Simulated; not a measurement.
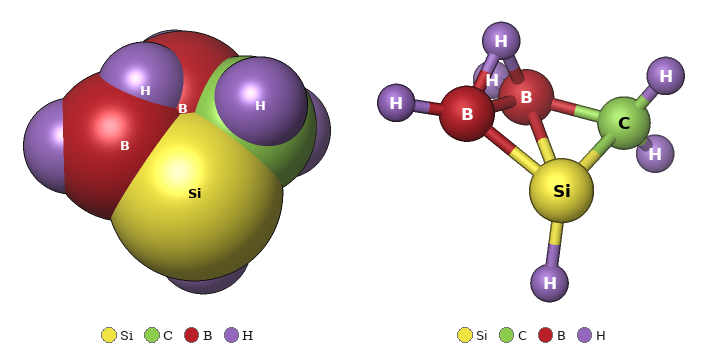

(Drawn from a calculation with the program.)

The same structure drawn twice, from different directions.

Identify the structure.

The molecule is CH₆B₂Si. The point group is C1.

Cost: the PBE0-D4/def2-TZVP run behind this (10 atoms in its input) took 36 s (wall time) on 2 threads of Intel Xeon Platinum 8223CL. The host was shared with other jobs. The program was a development build.
